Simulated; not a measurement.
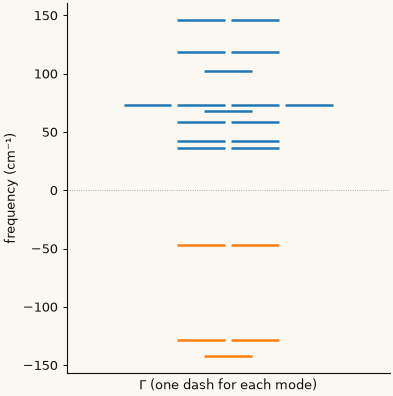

Computed with an electronic-structure code: harmonic phonon frequencies at the zone centre with atoms at rest in the given cell, without the long-range term of polar modes, the three translations left out, imaginary frequencies are negative; plane waves with PAW datasets, Γ-centred k mesh. Level: PBE, no spin polarisation.

```
                            setting            value
                        wave cutoff           420 eV
                             k mesh            6×6×6
                        occupations      Fermi–Dirac
                     smearing width          0.15 eV
volume relative to the relaxed cell             0.98
                      phonon method  linear response
```

The given structure:
```
CELL_PARAMETERS angstrom
5.86932 0.00000 0.00000
-2.93466 5.08298 0.00000
0.00000 0.00000 6.01460
ATOMIC_POSITIONS crystal
Sn 0.33017 0.00000 0.00000
Sn 0.33017 0.33017 0.50000
Sn 0.00000 0.33017 0.00000
Sn 0.66983 0.00000 0.50000
Sn 0.66983 0.66983 0.00000
Sn 0.00000 0.66983 0.50000
O 0.33333 0.66667 0.25000
O 0.66667 0.33333 0.75000
```

Zone-centre optical phonon frequencies (the three acoustic modes are left out) for Sn₃O, space group P6_322 (No. 182) (cell built by us, not taken from a database). Imaginary frequencies are drawn as negative.

Five modes are imaginary, the softest at 142.5i cm⁻¹, so the structure is dynamically unstable. The highest mode lies at 146.9 cm⁻¹. The optical modes lie at 142.5i, 128.0i (×2), 46.5i (×2), 35.9 (×2), 42.7 (×2), 59.0 (×2), 67.8, 73.2, 74.8 (×2), 75.6, 102.3, 118.8 (×2), 146.0, 146.9 cm⁻¹.

Note: metal sensitive to the k mesh.

Time and hardware: the PBE phonon run behind this needed 8.2 min of wall time on 2 threads of Arm Neoverse V2, with a peak memory of 3.8 GiB. Command: `dft run input.yaml --threads 2 --pin off --max-ram 7168MiB --backend cpu --events-out ev --progress --plain --runs-dir out`. The host was shared with other jobs. The program was a development build.
